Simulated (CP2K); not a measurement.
**A workflow on C2H5Ge2 (SMILES [GeH2][C]#[C][GeH3])**

Wanted: a structure relaxation (GFN2-xTB), then a short trajectory (GFN2-xTB) of C2H5Ge2. 

Program for the calculation: CP2K 2026.2.

3 further runs of the same task are left out: 3 that didn't finish.

## 1. The system as given

C2H5Ge2: 9 atoms, total charge 0, spin state doublet. As SMILES, `[GeH2][C]#[C][GeH3]`. The shape comes from a force field and isn't a relaxed structure. The run starts from this shape.

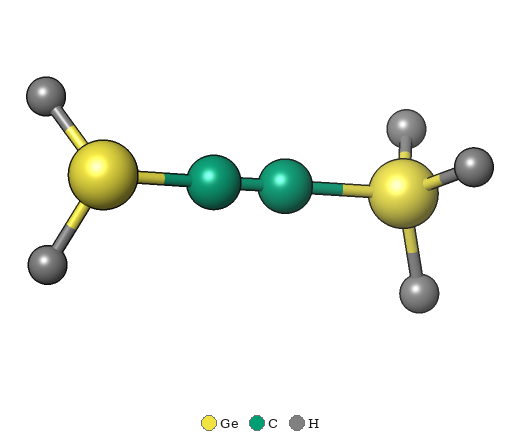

Viewed from a chosen angle; germanium yellow, carbon teal, hydrogen grey.

## 2. A geometry optimisation at GFN2-xTB (run 1)

Contents of molecule.xyz:

```xyz
9

Ge    -0.038700     2.403800    -1.408200
C      0.070600     0.806300    -0.487600
C      0.143900    -0.232700     0.093400
Ge     0.411600    -1.863200     1.036900
H     -0.983700     2.237800    -2.684000
H     -0.728000     3.525500    -0.490400
H      1.819600    -2.391600     0.925800
H     -0.597000    -2.896100     0.420900
H     -0.009700    -1.636200     2.576100
```

Contents of mol.inp:

```
&force_eval
 method QS
 &dft
  charge 0
  multiplicity 2
  unrestricted_kohn_sham T
  &qs
   method XTB
   eps_default 1.0E-10
   &xtb
    gfn_type TBLITE
    &tblite
     method GFN2
    &end tblite
    check_atomic_charges F
   &end xtb
  &end qs
  &poisson
   periodic NONE
   poisson_solver ANALYTIC
  &end poisson
  &scf
   scf_guess ATOMIC
   eps_scf 1.0E-06
   max_scf 150
   added_mos 2
   &diagonalization
    algorithm STANDARD
   &end diagonalization
   &mixing
    method DIRECT_P_MIXING
    alpha 0.4
   &end mixing
  &end scf
  &print
   &moments
    periodic F
    reference COM
    max_moment 1
   &end moments
   &mulliken OFF
   &end mulliken
   &hirshfeld OFF
   &end hirshfeld
  &end print
 &end dft
 &subsys
  &cell
   abc [angstrom] 18.8 22.4 21.3
   periodic NONE
  &end cell
  &topology
   coord_file_name molecule.xyz
   coord_file_format XYZ
   &center_coordinates
   &end center_coordinates
  &end topology
 &end subsys
&end force_eval

&motion
 &geo_opt
  optimizer BFGS
  max_iter 100
  max_force 4.5E-04
  rms_force 3.0E-04
 &end geo_opt
 &print
  &trajectory
   &each
    geo_opt 1
   &end each
  &end trajectory
  &forces ON
   &each
    geo_opt 1
   &end each
  &end forces
  &restart OFF
  &end restart
  &restart_history OFF
  &end restart_history
 &end print
&end motion

&global
 project_name mol
 run_type GEO_OPT
 print_level LOW
&end global
```

Started as:

```console
$ OMP_NUM_THREADS=1 cp2k.psmp -i mol.inp -o mol.out
```

Standard output:

```text
CP2K| version string:                                       CP2K version 2026.2
 CP2K| Input file name                                                   mol.inp

 GLOBAL| Basis set file name                                           BASIS_SET
 GLOBAL| Potential file name                                           POTENTIAL
 GLOBAL| Coordinate file name                                       molecule.xyz
 GLOBAL| Method name                                                        CP2K
 GLOBAL| Project name                                                        mol
 GLOBAL| Run type                                                        GEO_OPT
 GLOBAL| FFT library                                                       FFTW3
 GLOBAL| Diagonalization library                                       ScaLAPACK
 GLOBAL| Global print level                                                  LOW
 GLOBAL| Total number of message passing processes                             1
 GLOBAL| Number of threads for this process                                    1
 GLOBAL| CPU model name                                                  UNKNOWN

 GENERATE|  Preliminary Number of Bonds generated:                             0
 GENERATE|  Achieved consistency in connectivity generation.

                  #####   #####        #     #   #     #       #
                 #     # #     #      #    ##### #     #   # #####  ####
                 #     # #           #       #   ###   #       #   #    #
                 #     #  #####     #        #   #  #  #   #   #   ######
                 #   # #       #   #         #   #   # #   #   #   #
                 #    #  #     #  #          #   #  #  # # #   #    #   #
                  #### #  #####  #           #   ###   ##  #   #     ###

                                   GFN2-xTB
                                 Version 0.0

 TOTAL NUMBERS AND MAXIMUM NUMBERS

  Total number of            - Atomic kinds:                                   3
                             - Atoms:                                          9
                             - Shell sets:                                    15
                             - Shells:                                        15
                             - Primitive Cartesian functions:                 53
                             - Cartesian basis functions:                     33
                             - Spherical basis functions:                     31

  Maximum angular momentum of the orbital basis functions:                     2

 SCF PARAMETERS         Density guess:                                    ATOMIC
                        --------------------------------------------------------
                        max_scf:                                             150
                        max_scf_history:                                       0
                        max_diis:                                              4
                        --------------------------------------------------------
                        eps_scf:                                        1.00E-06
                        eps_scf_history:                                0.00E+00
                        eps_diis:                                       1.00E-01
                        eps_eigval:                                     1.00E-05
                        --------------------------------------------------------
                        level_shift [a.u.]:                             0.000000
                        added MOs                                        20    2
                        --------------------------------------------------------
                        Mixing method:                           DIRECT_P_MIXING
                        --------------------------------------------------------
                        Smear method:                                FERMI_DIRAC
                        Electronic temperature [K]:                        300.0
                        Electronic temperature [a.u.]:                  9.50E-04
                        Accuracy threshold:                             1.00E-06
                        --------------------------------------------------------
                        No outer SCF

 BFGS| Use rational function optimization for step estimation:                NO
 BFGS| Use model Hessian for initial guess:                                  YES
 BFGS| Restart Hessian:                                                       NO
 BFGS| Trust radius:                                                       0.472

 *******************************************************************************
 ***                     STARTING GEOMETRY OPTIMIZATION                      ***
 ***                                   BFGS                                  ***
 *******************************************************************************

 Extrapolation method: initial_guess

 Spin 1

 Number of electrons:                                                         11
 Number of occupied orbitals:                                                 11
 Number of molecular orbitals:                                                31

 Spin 2

 Number of electrons:                                                         10
 Number of occupied orbitals:                                                 10
 Number of molecular orbitals:                                                12

 Number of orbital functions:                                                 31
 Number of independent orbital functions:                                     31

 SCF WAVEFUNCTION OPTIMIZATION

  Step     Update method      Time    Convergence         Total energy    Change
[... 28 lines left out ...]
  Total energy (extrapolated to T->0):                        -10.53513186712036
[... 61 lines left out ...]
  Repulsive potential energy:                                   0.14203206023603
[... 12 lines left out ...]
 TB_DIPOLE| Moment [a.u.]           0.15239427       0.01865168      -0.02963408
[... 30 lines left out ...]
 OPT| Convergence limit for RMS gradient                            0.0003000000
[... 51 lines left out ...]
  Fermi energy:                                                -0.34612493989324
[... 26 lines left out ...]
 OPT| Maximum step size is converged                                          NO
[... 57 lines left out ...]
  Repulsive potential energy:                                   0.15095605997161
[... 12 lines left out ...]
 TB_DIPOLE| Moment [a.u.]           0.10564127       0.06680005      -0.04844258
[... 30 lines left out ...]
 OPT| Convergence limit for RMS gradient                            0.0003000000
[... 50 lines left out ...]
  Fermi energy:                                                -0.34657075266418
[... 26 lines left out ...]
 OPT| Maximum step size is converged                                          NO
[... 55 lines left out ...]
  Repulsive potential energy:                                   0.15210613260371
[... 12 lines left out ...]
 TB_DIPOLE| Moment [a.u.]           0.10161303       0.07394202      -0.05736604
[... 30 lines left out ...]
 OPT| Convergence limit for RMS gradient                            0.0003000000
[... 50 lines left out ...]
  Fermi energy:                                                -0.34702909066087
[... 26 lines left out ...]
 OPT| Maximum step size is converged                                          NO
[... 55 lines left out ...]
  Repulsive potential energy:                                   0.15181635733852
[... 12 lines left out ...]
 TB_DIPOLE| Moment [a.u.]           0.09832605       0.06529085      -0.05081366
[... 30 lines left out ...]
 OPT| Convergence limit for RMS gradient                            0.0003000000
[... 50 lines left out ...]
  Fermi energy:                                                -0.34717010635490
[... 26 lines left out ...]
 OPT| Maximum step size is converged                                          NO
[... 55 lines left out ...]
  Repulsive potential energy:                                   0.15196172271480
[... 12 lines left out ...]
 TB_DIPOLE| Moment [a.u.]           0.09645989       0.06567380      -0.04960226
[... 30 lines left out ...]
 OPT| Convergence limit for RMS gradient                            0.0003000000
[... 49 lines left out ...]
  Fermi energy:                                                -0.34713248014465
[... 26 lines left out ...]
 OPT| Maximum step size is converged                                          NO
[... 54 lines left out ...]
  Repulsive potential energy:                                   0.15214310549065
[... 12 lines left out ...]
 TB_DIPOLE| Moment [a.u.]           0.09436093       0.07191289      -0.05302179
[... 30 lines left out ...]
 OPT| Convergence limit for RMS gradient                            0.0003000000
[... 49 lines left out ...]
  Fermi energy:                                                -0.34718341449681
[... 26 lines left out ...]
 OPT| Maximum step size is converged                                          NO
[... 54 lines left out ...]
  Repulsive potential energy:                                   0.15214461673053
[... 12 lines left out ...]
 TB_DIPOLE| Moment [a.u.]           0.09110675       0.07562850      -0.05528330
[... 30 lines left out ...]
 OPT| Convergence limit for RMS gradient                            0.0003000000
[... 49 lines left out ...]
  Fermi energy:                                                -0.34727789588587
[... 26 lines left out ...]
 OPT| Maximum step size is converged                                          NO
[... 55 lines left out ...]
  Repulsive potential energy:                                   0.15209865536201
[... 12 lines left out ...]
 TB_DIPOLE| Moment [a.u.]           0.09127790       0.06874842      -0.05126917
[... 30 lines left out ...]
 OPT| Convergence limit for RMS gradient                            0.0003000000
[... 49 lines left out ...]
  Fermi energy:                                                -0.34724104768441
[... 1 line left out ...]
  Total energy:                                               -10.54647448786698
  Total energy (extrapolated to T->0):                        -10.54647139421579

 TB_DIPOLE| Dipole type                                             non-periodic
 TB_DIPOLE| Ref. Point [Bohr]      17.30062379      21.12032084      19.86035831
 TB_DIPOLE| Moment [a.u.]           0.09181521       0.06705399      -0.05023285
 TB_DIPOLE| Moment [Debye]          0.23337096       0.17043423      -0.12767917
 TB_DIPOLE| Derivative [a.u.]       0.00000000       0.00000000       0.00000000

 ENERGY| Total FORCE_EVAL ( QS ) energy [hartree]            -10.546474487866984

 OPT| **************************************************************************
 OPT| Step number                                                             16
 OPT| Optimization method                                                   BFGS
 OPT| Total energy [hartree]                                      -10.5464744879
 OPT| Effective energy change [hartree]                            -0.0000003662
 OPT| Predicted energy change [hartree]                            -0.0000002859
 OPT| Scaling factor                                                0.0000000000
 OPT| Step size                                                     0.0019085372
 OPT| Trust radius                                                  0.4724315332
 OPT| Decrease in energy                                                     YES
 OPT| Used time [s]                                                        0.069
 OPT|
 OPT| Maximum step size                                             0.0019085372
 OPT| Convergence limit for maximum step size                       0.0030000000
 OPT| Maximum step size is converged                                         YES
 OPT|
 OPT| RMS step size                                                 0.0006657877
 OPT| Convergence limit for RMS step size                           0.0015000000
 OPT| RMS step size is converged                                             YES
 OPT|
 OPT| Maximum gradient                                              0.0001513915
 OPT| Convergence limit for maximum gradient                        0.0004500000
 OPT| Maximum gradient is converged                                          YES
 OPT|
 OPT| RMS gradient                                                  0.0000423664
 OPT| Convergence limit for RMS gradient                            0.0003000000
 OPT| RMS gradient is converged                                              YES
 OPT| **************************************************************************
 OPT| Estimated peak process memory after this step [MiB]                    141

 *******************************************************************************
 ***                    GEOMETRY OPTIMIZATION COMPLETED                      ***
 *******************************************************************************

 write_final_structure: Optimization converged, writing XYZ file gladly:
  mol-FINAL-1_16.xyz

 write_final_structure: Optimization converged, writing CIF file gladly:
  mol-FINAL-1_16.cif

 write_final_structure: Done!

                    Reevaluating energy at the minimum

 Extrapolation method: ASPC

 Spin 1

 Number of electrons:                                                         11
 Number of occupied orbitals:                                                 11
 Number of molecular orbitals:                                                31

 Spin 2

 Number of electrons:                                                         10
 Number of occupied orbitals:                                                 11
 Number of molecular orbitals:                                                12

 Number of orbital functions:                                                 31
 Number of independent orbital functions:                                     31

 SCF WAVEFUNCTION OPTIMIZATION

  Step     Update method      Time    Convergence         Total energy    Change
  ------------------------------------------------------------------------------
     1 TBLite/Diag 0.40E+00    0.0     0.00009846       -10.5464744879 -1.05E+01
     2 TBLite/Diag 0.40E+00    0.0     0.00000011       -10.5464744879 -1.78E-15

  *** SCF run converged in     2 steps ***

  Core Hamiltonian energy:                                    -10.69279045056496
  Repulsive potential energy:                                   0.15209764731064
  Electrostatic energy:                                         0.00338801402189
  Self-consistent dispersion energy:                           -0.00519335853786
  Non-self consistent dispersion energy:                       -0.00000318350400
  Correction for halogen bonding:                               0.00000000000000
  Electronic entropic energy:                                  -0.00000618730422
  Fermi energy:                                                -0.34724104919595

  Total energy:                                               -10.54647448786697
  Total energy (extrapolated to T->0):                        -10.54647139421486

 TB_DIPOLE| Dipole type                                             non-periodic
 TB_DIPOLE| Ref. Point [Bohr]      17.30062379      21.12032084      19.86035831
 TB_DIPOLE| Moment [a.u.]           0.09181504       0.06705411      -0.05023324
 TB_DIPOLE| Moment [Debye]          0.23337054       0.17043452      -0.12768015
 TB_DIPOLE| Derivative [a.u.]       0.00000000       0.00000000       0.00000000

 ENERGY| Total FORCE_EVAL ( QS ) energy [hartree]            -10.546474487866966

 MEMORY| Estimated peak process memory [MiB]                                 141

 -------------------------------------------------------------------------------
 -                                                                             -
 -                                T I M I N G                                  -
 -                                                                             -
 -------------------------------------------------------------------------------
 SUBROUTINE                       CALLS  ASD         SELF TIME        TOTAL TIME
                                MAXIMUM       AVERAGE  MAXIMUM  AVERAGE  MAXIMUM
 CP2K                                 1  1.0    0.004    0.004    1.281    1.281
 cp_geo_opt                           1  2.0    0.000    0.000    1.269    1.269
 geoopt_bfgs                          1  3.0    0.004    0.004    1.269    1.269
 cp_eval_at                          18  4.0    0.003    0.003    1.254    1.254
 qs_forces                           17  5.0    0.002    0.002    1.228    1.228
 qs_energies                         18  5.9    0.001    0.001    1.170    1.170
 scf_env_do_scf                      18  6.9    0.001    0.001    0.937    0.937
 scf_env_do_scf_inner_loop          193  8.0    0.100    0.100    0.935    0.935
 qs_scf_new_mos                     193  9.0    0.004    0.004    0.639    0.639
 cp_dbcsr_plus_fm_fm_t              456 10.8    0.006    0.006    0.404    0.404
 calculate_dm_sparse                422 10.0    0.003    0.003    0.378    0.378
 dbcsr_multiply_generic             606 12.0    0.022    0.022    0.362    0.362
 make_m2s                          1212 13.0    0.012    0.012    0.179    0.179
 rebuild_ks_matrix                  210  9.7    0.001    0.001    0.167    0.167
 build_tblite_ks_matrix             210 10.7    0.149    0.149    0.166    0.166
 -------------------------------------------------------------------------------

 -------------------------------------------------------------------------------
```

Run time: 1.7 s. Hardware: 1 thread of Arm Neoverse N1, shared host; peak memory 0.14 GiB.

The path in brief:

```
step  energy from the first frame kept (eV)  largest force (eV/Å)
   1                                 0.0000                0.8733
   2                                -0.0445                0.4479
   3                                -0.0495                0.0818
   4                                -0.0509                0.1249
   5                                -0.0515                0.0991
   6                                -0.0522                0.0372
   7                                -0.0526                0.0452
   8                                -0.0528                0.0518
   9                                -0.0529                0.0252
  10                                -0.0530                0.0135
  11                                -0.0531                0.0333
  12                                -0.0533                0.0491
  13                                -0.0535                0.0405
  14                                -0.0536                0.0160
  15                                -0.0536                0.0076
  16                                -0.0536                0.0089
  17                                -0.0536                0.0089
```

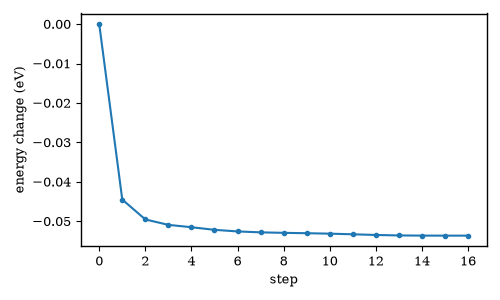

Energy along the run.

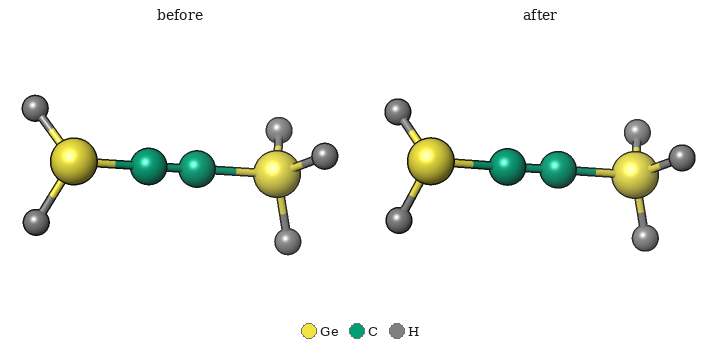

Before and after, at one scale.

After the run. Bond lengths: Ge1–C2 1.915 Å, C2–C3 1.215 Å, C3–Ge4 1.894 Å, Ge1–H5 1.548 Å, Ge1–H6 1.548 Å, Ge4–H7 1.492 Å, Ge4–H8 1.491 Å, Ge4–H9 1.491 Å. Some angles: Ge1–C2–C3 175.1°, C2–C3–Ge4 177.0°, C2–Ge1–H5 102.7°, C2–Ge1–H6 102.7°, C3–Ge4–H7 108.7°, C3–Ge4–H8 109.2°, C3–Ge4–H9 109.1°, H5–Ge1–H6 103.6°, H7–Ge4–H8 109.9°, H7–Ge4–H9 109.9°.

[end of part 1 of 2]
